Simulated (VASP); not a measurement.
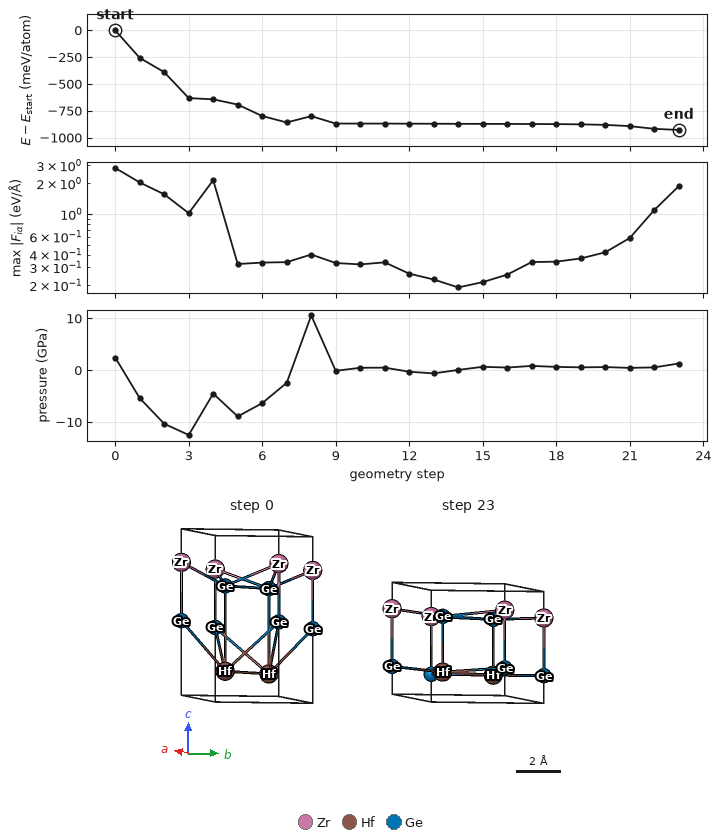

First and last geometry of a relaxation of solid Hf2ZrGe3 (a generated structure, set up in P6mm), with the history of the run. Style: ball-and-stick. Shown: the cell of the calculation, from a free direction.

The run lets cell and atoms move.

Computed with Kohn-Sham DFT of a periodic cell, PBE, VASP PAW PBE potentials, recommended in VASP.

The input:
```
ALGO = Fast
EDIFF = 1E-4
EDIFFG = -0.08
ENCUT = 520
GGA = PE
IBRION = 2
ISIF = 3
ISMEAR = 0
LASPH = True
LCHARG = False
LREAL = False
LWAVE = False
NELM = 60
NSW = 24
PREC = Normal
SIGMA = 0.15
```

Launched with:
```bash
cat potpaw_PBE.64/Zr_sv/POTCAR potpaw_PBE.64/Hf_pv/POTCAR potpaw_PBE.64/Ge_d/POTCAR > POTCAR
mpirun -np 1 vasp_std > vasp.out
```

**What do the curves and the structures tell?**

The relaxation stopped without meeting its thresholds, so the last structure isn't shown to be converged. The largest move relative to the cell is that of a Ge atom, 1.02 Å along −c. By element the largest moves are Ge 1.02 Å, Hf 0.33 Å, Zr 0.17 Å. The volume changes by −10.4 %, with a = b 4.539 → 5.243 Å (+15.5 %), c 7.651 → 5.137 Å (−32.9 %). Among the contacts that change: Ge–Zr 4.969 → 2.486 Å, Ge–Hf 3.924 → 2.564 Å, Ge–Hf 3.727 → 2.573 Å, Ge–Ge 2.620 → 3.027 Å. New near contacts form, among them: Ge–Zr (4.97 → 2.49 Å). Among the angles between lasting bonds that change: Hf–Hf–Ge 140.0° → 177.7°, Ge–Hf–Ge 83.0° → 119.8°, Zr–Ge–Zr 108.8° → 119.5°. The space group stays P6mm (No. 183). The energy falls by 928 meV per atom in 23 geometry steps. The largest force component goes from 2.8 to 1.9 eV/Å. The pressure goes from 2.47 to 1.31 GPa. The volume changes by over a tenth within one run on a fixed set of plane waves, so the end point should be relaxed again from the new cell.

Time and hardware: the PBE cell relaxation behind this (6 atoms in its input) lasted 9.9 min of wall time on one MPI rank of Intel Xeon 6975P-C (Granite Rapids). The host was shared with other jobs, which can slow a run.
